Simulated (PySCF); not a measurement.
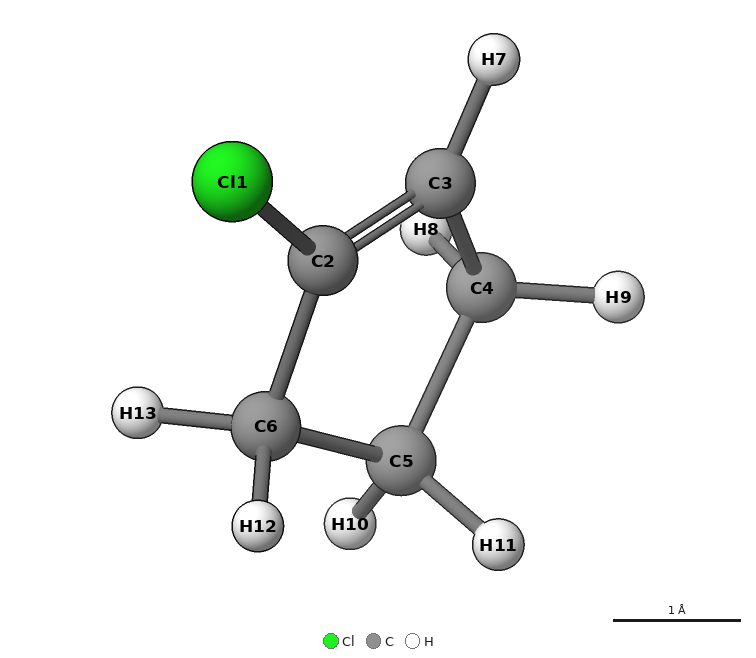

Atoms carry their numbers in the input. Computed geometry: PBE0-D3(BJ)/def2-SVP optimisation. No frequency run is at hand to confirm it as a minimum.

### How are the neighbours of atom 5 arranged?

C5 has 4 neighbours (C4 at 1.54, C6 at 1.54, H10 at 1.10, H11 at 1.10 Å); the arrangement is tetrahedral.

### Describe the coordination of atom 4.

C4 has 4 neighbours (C3 at 1.50, C5 at 1.54, H8 at 1.11, H9 at 1.10 Å); the arrangement is tetrahedral.

### Describe the coordination of atom 6.

C6 has 4 neighbours (C2 at 1.50, C5 at 1.54, H12 at 1.10, H13 at 1.11 Å); the arrangement is tetrahedral.

### How are the neighbours of atom 3 arranged?

C3 has 3 neighbours (C2 at 1.34, C4 at 1.50, H7 at 1.09 Å); the arrangement is trigonal planar.

### Which bond is the longest?

Cl1–C2, 1.723 Å.

### What is the dihedral angle C4–C5–C6–C2?

21° in size, that is syn (eclipsed).

The PBE0-D3(BJ)/def2-SVP geometry optimisation behind this (13 atoms in its input) took 22 s on one thread (processor not recorded).
